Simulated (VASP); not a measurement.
# PbO under strain, part 2 of 4

How do the gap and the pressure of PbO answer to a change of volume or shape? All runs use LDA. Left out of this account: 1 further run (self-consistent run: a reference on another mesh). The start is a cell from a database of measured crystal structures.

VASP 6.6.1; LDA; plane waves and PAW (Pb_d, O).

Still holding for the runs below: Spin-orbit coupling is off here; with elements this heavy it splits and shifts levels by tenths of an eV or more.

So far, least gap on mesh and path (eV): step 2 (bands, cell as listed) 1.81.

The database entry behind the starting cell differs from later determinations by our own check (old inner coordinates, kX units), so it need not match the best structure at ambient conditions.

### 3. Bands, volume times 1.04

The cell is expanded evenly, with fractional positions held.

Input file INCAR:

```
SYSTEM = PbO
PREC = Accurate
ENCUT = 520
EDIFF = 1E-06
NELM = 100
ISMEAR = -1
SIGMA = 0.05
LREAL = .FALSE.
ALGO = Normal
GGA = CA
NBANDS = 61
LORBIT = 11
LWAVE = .FALSE.
LCHARG = .FALSE.
KPAR = 8
```

Input file POSCAR:

```
PbO
1.0
    5.9533246568      0.0000000000      0.0000000000
    0.0000000000      5.5480608953      0.0000000000
    0.0000000000      0.0000000000      4.8054150523
Pb O
4 4
Direct
    0.2310000000      0.0140000000      0.2500000000
    0.7690000000      0.9860000000      0.7500000000
    0.2310000000      0.4860000000      0.7500000000
    0.7690000000      0.5140000000      0.2500000000
    0.8680000000      0.0820000000      0.2500000000
    0.1320000000      0.9180000000      0.7500000000
    0.8680000000      0.4180000000      0.7500000000
    0.1320000000      0.5820000000      0.2500000000
```

Input file KPOINTS:

```
Automatic mesh
0
Gamma
4 5 5
0 0 0
```

Input file KPOINTS_OPT:

```
Line mode
12
Line-mode
Reciprocal
  0.00000000   0.00000000   0.00000000 GAMMA
  0.00000000   0.00000000  -0.50000000 X

  0.00000000   0.00000000  -0.50000000 X
  0.00000000  -0.50000000  -0.50000000 S

  0.00000000  -0.50000000  -0.50000000 S
  0.00000000  -0.50000000   0.00000000 Y

  0.00000000  -0.50000000   0.00000000 Y
  0.00000000   0.00000000   0.00000000 GAMMA

  0.00000000   0.00000000   0.00000000 GAMMA
 -0.50000000   0.00000000   0.00000000 Z

 -0.50000000   0.00000000   0.00000000 Z
 -0.50000000   0.00000000  -0.50000000 U

 -0.50000000   0.00000000  -0.50000000 U
 -0.50000000  -0.50000000  -0.50000000 R

 -0.50000000  -0.50000000  -0.50000000 R
 -0.50000000  -0.50000000   0.00000000 T

 -0.50000000  -0.50000000   0.00000000 T
 -0.50000000   0.00000000   0.00000000 Z

  0.00000000  -0.50000000   0.00000000 Y
 -0.50000000  -0.50000000   0.00000000 T

 -0.50000000   0.00000000  -0.50000000 U
  0.00000000   0.00000000  -0.50000000 X

  0.00000000  -0.50000000  -0.50000000 S
 -0.50000000  -0.50000000  -0.50000000 R
```

PAW data sets: Pb_d and O (LDA family, release 64).

Command:

```
mpirun -np 8 vasp_std
```

The program printed:

```text
[banner, memory and clock lines left out]
running    8 mpi-ranks, on    1 nodes
 distrk:  each k-point on    1 cores,    8 groups
 distr:  one band on    1 cores,    1 groups

 POSCAR found type information on POSCAR PbO
 POSCAR found :  2 types and       8 ions
 [... a notice as in an earlier step ...]

 LDA part: xc-table for (Slater(with rela. corr.)+CA(PZ))
 , standard interpolation
 POSCAR, INCAR and KPOINTS ok, starting setup
 FFT: planning ... GRIDC
 FFT: planning ... GRID_SOFT
 FFT: planning ... GRID
 WAVECAR not read
 entering main loop
       N       E                     dE             d eps       ncg     rms          rms(c)
DAV:   1     0.109604130453E+04    0.10960E+04   -0.36559E+04  3299   0.158E+03
DAV:   2     0.136127135425E+03   -0.95991E+03   -0.89063E+03  3390   0.461E+02
DAV:   3    -0.432098401373E+02   -0.17934E+03   -0.16801E+03  3792   0.212E+02
DAV:   4    -0.565271844386E+02   -0.13317E+02   -0.13095E+02  4044   0.600E+01
DAV:   5    -0.569676596806E+02   -0.44048E+00   -0.44004E+00  3844   0.114E+01    0.167E+01
DAV:   6    -0.487985102527E+02    0.81691E+01   -0.21968E+01  4957   0.349E+01    0.864E+00
DAV:   7    -0.481611332733E+02    0.63738E+00   -0.46768E+00  4149   0.126E+01    0.348E+00
DAV:   8    -0.480111418673E+02    0.14999E+00   -0.11385E+00  3687   0.444E+00    0.733E-01
DAV:   9    -0.480011631727E+02    0.99787E-02   -0.38661E-02  5148   0.157E+00    0.346E-01
DAV:  10    -0.480023440693E+02   -0.11809E-02   -0.17400E-02  4359   0.104E+00    0.118E-01
DAV:  11    -0.480019761433E+02    0.36793E-03   -0.12298E-03  5071   0.443E-01    0.749E-02
DAV:  12    -0.480019023002E+02    0.73843E-04   -0.44121E-04  4724   0.181E-01    0.230E-02
DAV:  13    -0.480019014049E+02    0.89527E-06   -0.11697E-04  4300   0.621E-02    0.373E-03
DAV:  14    -0.480019019593E+02   -0.55440E-06   -0.73526E-06  4215   0.151E-02
   1 F= -.48001902E+02 E0= -.48001902E+02  d E =-.591565E-08
 Start KPOINTS_OPT (optional k-point list driver)
k-point batch [1-27\144]
       N       E                     dE             ncg
DAV:   1     0.163375616198E+05   -0.23386E+05     3302
DAV:   2    -0.867375847580E+04   -0.25011E+05     3318
DAV:   3    -0.131989121026E+05   -0.45252E+04     3911
DAV:   4    -0.135341150895E+05   -0.33520E+03     4100
DAV:   5    -0.135450648104E+05   -0.10950E+02     3996
DAV:   6    -0.135456318530E+05   -0.56704E+00     4168
DAV:   7    -0.135456628819E+05   -0.31029E-01     4836
DAV:   8    -0.135456634006E+05   -0.51869E-03     4519
DAV:   9    -0.135456634054E+05   -0.48067E-05     2799
DAV:  10    -0.135456634059E+05   -0.56654E-06     2296
[...]
k-point batch [136-144\144]
       N       E                     dE             ncg
DAV:   1     0.396406325795E+05   -0.14899E+05     1103
DAV:   2     0.313633512354E+05   -0.82773E+04     1106
DAV:   3     0.298778727177E+05   -0.14855E+04     1296
DAV:   4     0.297648661820E+05   -0.11301E+03     1380
DAV:   5     0.297610796387E+05   -0.37865E+01     1316
DAV:   6     0.297608640807E+05   -0.21556E+00     1434
DAV:   7     0.297608534435E+05   -0.10637E-01     1556
DAV:   8     0.297608532958E+05   -0.14769E-03     1539
DAV:   9     0.297608532945E+05   -0.13032E-05      940
DAV:  10     0.297608532943E+05   -0.16797E-06      762
```

Wall time 63 s (8 MPI ranks of Intel Xeon 6975P-C (Granite Rapids), shared host); peak memory 3.9 GiB.

Parts of OUTCAR (step 3):

```text
  LATTYP: Found a simple orthorhombic cell.
 ALAT       =     4.8054150523
 B/A-ratio  =     1.1545435378
 C/A-ratio  =     1.2388783470

 Found     27 irreducible k-points:

   ENCUT  =  520.0 eV  38.22 Ry    6.18 a.u.  11.07 10.32  8.93*2*pi/ulx,y,z

   NELECT =      80.0000    total number of electrons

 E-fermi :   5.0123

 k-point     1 :       0.0000    0.0000    0.0000
  band No.  band energies     occupation
    ...
     36       2.7394      2.00000
     37       2.7433      2.00000
     38       3.1911      2.00000
     39       3.7740      2.00000
     40       4.0689      2.00000
     41       7.5204      0.00000
     42       7.9827      0.00000
     43       8.3364      0.00000
     44       8.6571      0.00000
     45       8.8734      0.00000
    ...

 k-point     2 :       0.2500    0.0000    0.0000
  band No.  band energies     occupation
    ...
     36       2.8709      2.00000
     37       2.9455      2.00000
     38       3.1667      2.00000
     39       3.9315      2.00000
     40       3.9996      2.00000
     41       6.7520      0.00000
     42       7.6857      0.00000
     43       7.7655      0.00000
     44       9.1969      0.00000
     45       9.6514      0.00000
    ...

  Total       -3.7364289     -9.7377097     -8.1251182      0.0000000      0.0000000      0.0000000
  in kB      -37.7168670    -98.2959709    -82.0178871      0.0000000      0.0000000      0.0000000
  external PRESSURE =     -72.6769083 kB  Pullay stress =       0.0000000 kB

  energy-cutoff  :      520.00
  volume of cell :      158.72
      direct lattice vectors                 reciprocal lattice vectors
     5.953324657  0.000000000  0.000000000     0.167973369  0.000000000  0.000000000
     0.000000000  5.548060895  0.000000000     0.000000000  0.180243155  0.000000000
     0.000000000  0.000000000  4.805415052     0.000000000  0.000000000  0.208098570

 POSITION                                       TOTAL-FORCE (eV/Angst)
 -----------------------------------------------------------------------------------
      1.37522      0.07767      1.20135        -0.701299     -1.117101      0.000000
      4.57811      5.47039      3.60406         0.701299      1.117101     -0.000000
      1.37522      2.69636      3.60406        -0.701299      1.117101     -0.000000
      4.57811      2.85170      1.20135         0.701299     -1.117101      0.000000
      5.16749      0.45494      1.20135        -0.410137      0.344259      0.000000
      0.78584      5.09312      3.60406         0.410137     -0.344259     -0.000000
      5.16749      2.31909      3.60406        -0.410137     -0.344259      0.000000
      0.78584      3.22897      1.20135         0.410137      0.344259     -0.000000
 -----------------------------------------------------------------------------------
    total drift:                                0.000000      0.000000     -0.000000

  FREE ENERGIE OF THE ION-ELECTRON SYSTEM (eV)
  ---------------------------------------------------
  free  energy   TOTEN  =       -48.0019019593 eV

  energy  without entropy=      -48.0019019534  energy(sigma->0) =      -48.00190196

 total charge
# of ion       s       p       d       tot
------------------------------------------
    1        1.401   0.584   9.862  11.847
    2        1.401   0.584   9.862  11.847
    3        1.401   0.584   9.862  11.847
    4        1.401   0.584   9.862  11.847
    5        1.566   3.326   0.000   4.892
    6        1.566   3.326   0.000   4.892
    7        1.566   3.326   0.000   4.892
    8        1.566   3.326   0.000   4.892
--------------------------------------------------
tot         11.867  15.640  39.448  66.954

[... 5 parts as in an earlier step ...]

[... 6 further parts left out ...]
```

This step gave:

| Property | Result |
| --- | --- |
| free energy (TOTEN) | -48.00 eV |
| Fermi energy | 5.012 eV |
| pressure | -7.268 GPa |
| least gap on mesh and path | 1.754 eV |
| least direct gap on mesh and path | 2.012 eV |

Electronic bands along the path, in eV, zero at the valence-band top; v1 is the highest filled band, c1 the lowest empty one:

| point | v4 | v3 | v2 | v1 | c1 | c2 | c3 | c4 |
| --- | --- | --- | --- | --- | --- | --- | --- | --- |
| Γ | -1.37 | -0.92 | -0.34 | -0.04 | 3.41 | 3.87 | 4.22 | 4.55 |
| X | -0.68 | -0.68 | -0.16 | -0.16 | 4.01 | 4.01 | 4.47 | 4.47 |
| S | -0.59 | -0.59 | -0.59 | -0.59 | 3.05 | 3.05 | 3.05 | 3.05 |
| Y | -0.72 | -0.72 | -0.12 | -0.12 | 3.51 | 3.51 | 4.56 | 4.56 |
| Γ | -1.37 | -0.92 | -0.34 | -0.04 | 3.41 | 3.87 | 4.22 | 4.55 |
| Z | -0.97 | -0.71 | -0.52 | -0.01 | 2.66 | 2.81 | 3.25 | 4.89 |
| U | -0.51 | -0.51 | -0.37 | -0.37 | 3.15 | 3.15 | 3.22 | 3.22 |
| R | -0.51 | -0.51 | -0.51 | -0.51 | 2.29 | 2.29 | 2.29 | 2.29 |
| T | -0.51 | -0.51 | -0.43 | -0.43 | 2.93 | 2.93 | 3.68 | 3.68 |
| Z | -0.97 | -0.71 | -0.52 | -0.01 | 2.66 | 2.81 | 3.25 | 4.89 |
| jump to Y | -0.72 | -0.72 | -0.12 | -0.12 | 3.51 | 3.51 | 4.56 | 4.56 |
| T | -0.51 | -0.51 | -0.43 | -0.43 | 2.93 | 2.93 | 3.68 | 3.68 |
| jump to U | -0.51 | -0.51 | -0.37 | -0.37 | 3.15 | 3.15 | 3.22 | 3.22 |
| X | -0.68 | -0.68 | -0.16 | -0.16 | 4.01 | 4.01 | 4.47 | 4.47 |
| jump to S | -0.59 | -0.59 | -0.59 | -0.59 | 3.05 | 3.05 | 3.05 | 3.05 |
| R | -0.51 | -0.51 | -0.51 | -0.51 | 2.29 | 2.29 | 2.29 | 2.29 |

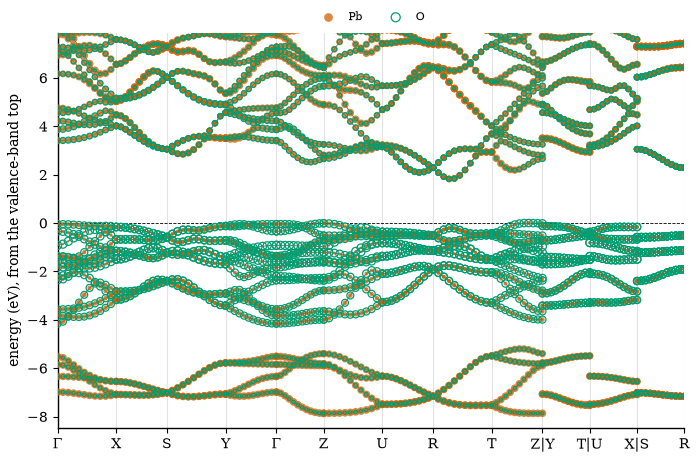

Electronic bands along the path; dots are coloured as in the legend, and their area grows with the weight.

Force by atom:

| atom | x (eV/Å) | y (eV/Å) | z (eV/Å) | size |
| --- | --- | --- | --- | --- |
| Pb1 | -0.70 | -1.12 | 0.00 | 1.32 |
| Pb2 | 0.70 | 1.12 | 0.00 | 1.32 |
| Pb3 | -0.70 | 1.12 | 0.00 | 1.32 |
| Pb4 | 0.70 | -1.12 | 0.00 | 1.32 |
| O5 | -0.41 | 0.34 | 0.00 | 0.54 |
| O6 | 0.41 | -0.34 | 0.00 | 0.54 |
| O7 | -0.41 | -0.34 | 0.00 | 0.54 |
| O8 | 0.41 | 0.34 | 0.00 | 0.54 |

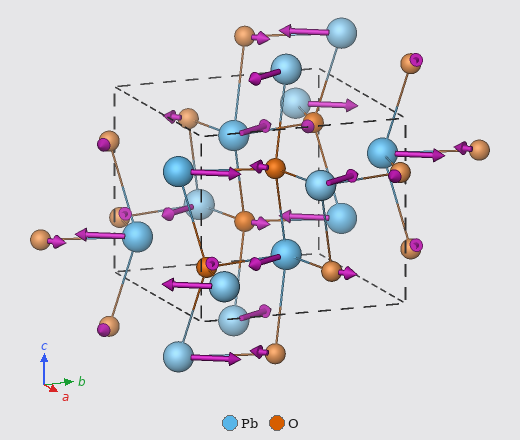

Force as arrows, the longest 1.32 eV/Å. Some periodic images of atoms are drawn too.

The gap is 1.75 eV, indirect. That is -0.06 eV from the cell as listed. The pressure is -7.27 GPa.

### 4. Bands, volume times 1.08

The cell is expanded evenly, with fractional positions held.

INCAR is that of step 3.

POSCAR, as its differences from that of step 3:

```diff
@@ -2,5 +2,5 @@
 1.0
-    5.9533246568      0.0000000000      0.0000000000
-    0.0000000000      5.5480608953      0.0000000000
-    0.0000000000      0.0000000000      4.8054150523
+    6.0286911976      0.0000000000      0.0000000000
+    0.0000000000      5.6182969704      0.0000000000
+    0.0000000000      0.0000000000      4.8662495491
 Pb O
```

KPOINTS is that of step 3.

KPOINTS_OPT is that of step 3.

Command:

```
mpirun -np 8 vasp_std
```

The program printed:

```text
[... set-up lines as in an earlier step ...]
 entering main loop
       N       E                     dE             d eps       ncg     rms          rms(c)
DAV:   1     0.108837724405E+04    0.10884E+04   -0.36402E+04  3299   0.156E+03
DAV:   2     0.137058179690E+03   -0.95132E+03   -0.88191E+03  3390   0.456E+02
DAV:   3    -0.430015473462E+02   -0.18006E+03   -0.16762E+03  3788   0.210E+02
DAV:   4    -0.564409160004E+02   -0.13439E+02   -0.13216E+02  3991   0.595E+01
DAV:   5    -0.569003812842E+02   -0.45947E+00   -0.45883E+00  3868   0.117E+01    0.168E+01
DAV:   6    -0.486460947591E+02    0.82543E+01   -0.22934E+01  4943   0.344E+01    0.926E+00
DAV:   7    -0.478584970074E+02    0.78760E+00   -0.48833E+00  4142   0.131E+01    0.350E+00
DAV:   8    -0.476921100139E+02    0.16639E+00   -0.12494E+00  3847   0.472E+00    0.660E-01
DAV:   9    -0.476875747879E+02    0.45352E-02   -0.44896E-02  5076   0.151E+00    0.383E-01
DAV:  10    -0.476884897175E+02   -0.91493E-03   -0.18777E-02  4332   0.122E+00    0.129E-01
DAV:  11    -0.476877589183E+02    0.73080E-03   -0.11148E-03  4628   0.519E-01    0.652E-02
DAV:  12    -0.476877204514E+02    0.38467E-04   -0.43475E-04  4226   0.165E-01    0.165E-02
DAV:  13    -0.476877214853E+02   -0.10339E-05   -0.97490E-05  4444   0.693E-02    0.426E-03
DAV:  14    -0.476877219109E+02   -0.42557E-06   -0.12367E-05  4445   0.263E-02    0.505E-03
DAV:  15    -0.476877216823E+02    0.22859E-06   -0.13664E-06  2126   0.658E-03
   1 F= -.47687722E+02 E0= -.47687722E+02  d E =-.983933E-08
 Start KPOINTS_OPT (optional k-point list driver)
k-point batch [1-27\144]
       N       E                     dE             ncg
DAV:   1     0.153290321337E+05   -0.23579E+05     3294
DAV:   2    -0.941919583601E+04   -0.24748E+05     3350
DAV:   3    -0.139111145173E+05   -0.44919E+04     3914
DAV:   4    -0.142456520268E+05   -0.33454E+03     4020
DAV:   5    -0.142569099712E+05   -0.11258E+02     4052
DAV:   6    -0.142574876893E+05   -0.57772E+00     4182
DAV:   7    -0.142575167752E+05   -0.29086E-01     4802
DAV:   8    -0.142575172124E+05   -0.43724E-03     4504
DAV:   9    -0.142575172167E+05   -0.42864E-05     2760
DAV:  10    -0.142575172173E+05   -0.58039E-06     2357
[...]
k-point batch [136-144\144]
       N       E                     dE             ncg
DAV:   1     0.396667717921E+05   -0.15037E+05     1098
DAV:   2     0.314287265956E+05   -0.82380E+04     1098
DAV:   3     0.299400167175E+05   -0.14887E+04     1280
DAV:   4     0.298221990450E+05   -0.11782E+03     1356
DAV:   5     0.298181610287E+05   -0.40380E+01     1295
DAV:   6     0.298179238180E+05   -0.23721E+00     1355
DAV:   7     0.298179121073E+05   -0.11711E-01     1564
DAV:   8     0.298179119002E+05   -0.20708E-03     1546
DAV:   9     0.298179118985E+05   -0.16907E-05      972
DAV:  10     0.298179118984E+05   -0.14933E-06      748
```

It took 65 s on 8 MPI ranks; peak memory 4 GiB; 8.6 min of CPU time.

From OUTCAR (step 4):

```text
  LATTYP: Found a simple orthorhombic cell.
 ALAT       =     4.8662495491
 B/A-ratio  =     1.1545435378
 C/A-ratio  =     1.2388783470

 Found     27 irreducible k-points:

   ENCUT  =  520.0 eV  38.22 Ry    6.18 a.u.  11.21 10.45  9.05*2*pi/ulx,y,z

   NELECT =      80.0000    total number of electrons

 E-fermi :   4.6218

 k-point     1 :       0.0000    0.0000    0.0000
  band No.  band energies     occupation
    ...
     36       2.4342      2.00000
     37       2.4567      2.00000
     38       2.9331      2.00000
     39       3.4467      2.00000
     40       3.6855      2.00000
     41       7.0709      0.00000
     42       7.4862      0.00000
     43       7.8778      0.00000
     44       8.1680      0.00000
     45       8.4037      0.00000
    ...

 k-point     2 :       0.2500    0.0000    0.0000
  band No.  band energies     occupation
    ...
     36       2.5800      2.00000
     37       2.6022      2.00000
     38       2.9092      2.00000
     39       3.5843      2.00000
     40       3.6300      2.00000
     41       6.3262      0.00000
     42       7.2604      0.00000
     43       7.3078      0.00000
     44       8.6509      0.00000
     45       9.1227      0.00000
    ...

  Total       -7.0232785    -11.6275445    -10.5155251      0.0000000     -0.0000000      0.0000000
  in kB      -68.2697582   -113.0255131   -102.2161317      0.0000000     -0.0000000      0.0000000
  external PRESSURE =     -94.5038010 kB  Pullay stress =       0.0000000 kB

  energy-cutoff  :      520.00
  volume of cell :      164.82
      direct lattice vectors                 reciprocal lattice vectors
     6.028691198  0.000000000  0.000000000     0.165873482  0.000000000  0.000000000
     0.000000000  5.618296970  0.000000000     0.000000000  0.177989879  0.000000000
     0.000000000  0.000000000  4.866249549     0.000000000  0.000000000  0.205497065

 POSITION                                       TOTAL-FORCE (eV/Angst)
 -----------------------------------------------------------------------------------
      1.39263      0.07866      1.21656        -1.132868     -1.185721      0.000000
      4.63606      5.53964      3.64969         1.132868      1.185721     -0.000000
      1.39263      2.73049      3.64969        -1.132868      1.185721      0.000000
      4.63606      2.88780      1.21656         1.132868     -1.185721      0.000000
      5.23290      0.46070      1.21656        -0.251751      0.324543      0.000000
      0.79579      5.15760      3.64969         0.251751     -0.324543     -0.000000
      5.23290      2.34845      3.64969        -0.251751     -0.324543     -0.000000
      0.79579      3.26985      1.21656         0.251751      0.324543     -0.000000
 -----------------------------------------------------------------------------------
    total drift:                               -0.000000      0.000000     -0.000000

  FREE ENERGIE OF THE ION-ELECTRON SYSTEM (eV)
  ---------------------------------------------------
  free  energy   TOTEN  =       -47.6877216823 eV

  energy  without entropy=      -47.6877216725  energy(sigma->0) =      -47.68772168

 total charge
# of ion       s       p       d       tot
------------------------------------------
    1        1.404   0.564   9.856  11.824
    2        1.404   0.564   9.856  11.824
    3        1.404   0.564   9.856  11.824
    4        1.404   0.564   9.856  11.824
    5        1.565   3.309   0.000   4.875
    6        1.565   3.309   0.000   4.875
    7        1.565   3.309   0.000   4.875
    8        1.565   3.309   0.000   4.875
--------------------------------------------------
tot         11.875  15.493  39.424  66.793

[... 5 parts as in an earlier step ...]

[... 6 further parts left out ...]
```

Numbers from this step:

```yaml
scf_cycles: 15
free_energy_toten: -47.69 eV
fermi_energy: 4.622 eV
pressure: -9.450 GPa
least_gap_on_mesh_and_path: 1.695 eV
least_direct_gap_on_mesh_and_path: 1.929 eV
valence_top_at_k: -0.5, -0.1818, 0
```

Electronic bands along the path, in eV, zero at the valence-band top; v1 is the highest filled band, c1 the lowest empty one:

| point | v4 | v3 | v2 | v1 | c1 | c2 | c3 | c4 |
| --- | --- | --- | --- | --- | --- | --- | --- | --- |
| Γ | -1.30 | -0.82 | -0.31 | -0.07 | 3.32 | 3.73 | 4.12 | 4.41 |
| X | -0.64 | -0.64 | -0.16 | -0.16 | 3.91 | 3.91 | 4.30 | 4.30 |
| S | -0.54 | -0.54 | -0.54 | -0.54 | 2.94 | 2.94 | 2.94 | 2.94 |
| Y | -0.69 | -0.69 | -0.13 | -0.13 | 3.39 | 3.39 | 4.45 | 4.45 |
| Γ | -1.30 | -0.82 | -0.31 | -0.07 | 3.32 | 3.73 | 4.12 | 4.41 |
| Z | -0.87 | -0.74 | -0.48 | -0.01 | 2.61 | 2.71 | 3.20 | 4.74 |
| U | -0.52 | -0.52 | -0.33 | -0.33 | 3.07 | 3.07 | 3.07 | 3.07 |
| R | -0.48 | -0.48 | -0.48 | -0.48 | 2.19 | 2.19 | 2.19 | 2.19 |
| T | -0.48 | -0.48 | -0.42 | -0.42 | 2.80 | 2.80 | 3.57 | 3.57 |
| Z | -0.87 | -0.74 | -0.48 | -0.01 | 2.61 | 2.71 | 3.20 | 4.74 |
| jump to Y | -0.69 | -0.69 | -0.13 | -0.13 | 3.39 | 3.39 | 4.45 | 4.45 |
| T | -0.48 | -0.48 | -0.42 | -0.42 | 2.80 | 2.80 | 3.57 | 3.57 |
| jump to U | -0.52 | -0.52 | -0.33 | -0.33 | 3.07 | 3.07 | 3.07 | 3.07 |
| X | -0.64 | -0.64 | -0.16 | -0.16 | 3.91 | 3.91 | 4.30 | 4.30 |
| jump to S | -0.54 | -0.54 | -0.54 | -0.54 | 2.94 | 2.94 | 2.94 | 2.94 |
| R | -0.48 | -0.48 | -0.48 | -0.48 | 2.19 | 2.19 | 2.19 | 2.19 |

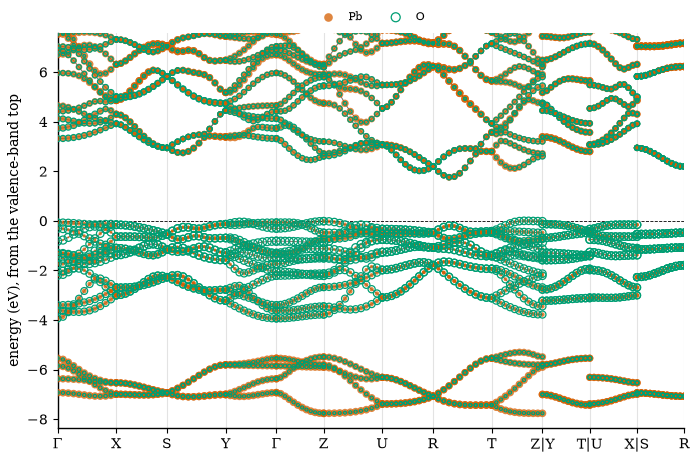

Electronic bands along the path; dots are coloured as in the legend, and their area grows with the weight.

Force by atom:

| atom | x (eV/Å) | y (eV/Å) | z (eV/Å) | size |
| --- | --- | --- | --- | --- |
| Pb1 | -1.13 | -1.19 | 0.00 | 1.64 |
| Pb2 | 1.13 | 1.19 | 0.00 | 1.64 |
| Pb3 | -1.13 | 1.19 | 0.00 | 1.64 |
| Pb4 | 1.13 | -1.19 | 0.00 | 1.64 |
| O5 | -0.25 | 0.32 | 0.00 | 0.41 |
| O6 | 0.25 | -0.32 | 0.00 | 0.41 |
| O7 | -0.25 | -0.32 | 0.00 | 0.41 |
| O8 | 0.25 | 0.32 | 0.00 | 0.41 |

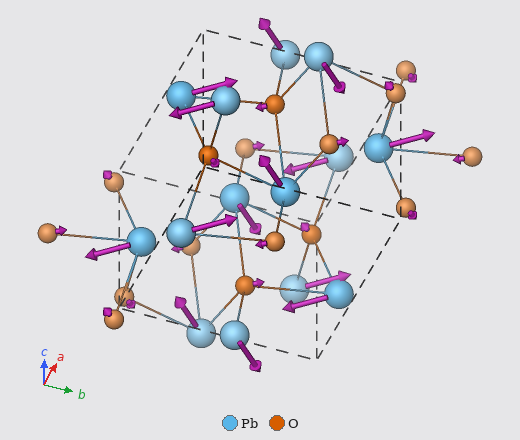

Force as arrows, the longest 1.64 eV/Å. Some periodic images of atoms are drawn too.

The gap is 1.70 eV, indirect. That is -0.12 eV from the cell as listed. The pressure is -9.45 GPa.

[end of part 2 of 4]

[Lines on the potential files, build, host, timing and source positions are cut from VASP's logs without a mark.]

[Logs are printed without paths, hosts, clocks, repeated set-up lines and the standing remarks that a program may print on its own settings, such as how far it seeks lower states.]

[Hosts, paths, dates, database ids (printed as entryN), source tags and the programs' standing remarks are cut or masked in the printed files.]

[A measured line is paired with the nearest computed mode of its activity, which favours agreement.]

[In band tables of VASP the shares of atoms and orbitals are scaled to a sum of 1 inside the atoms' spheres.]
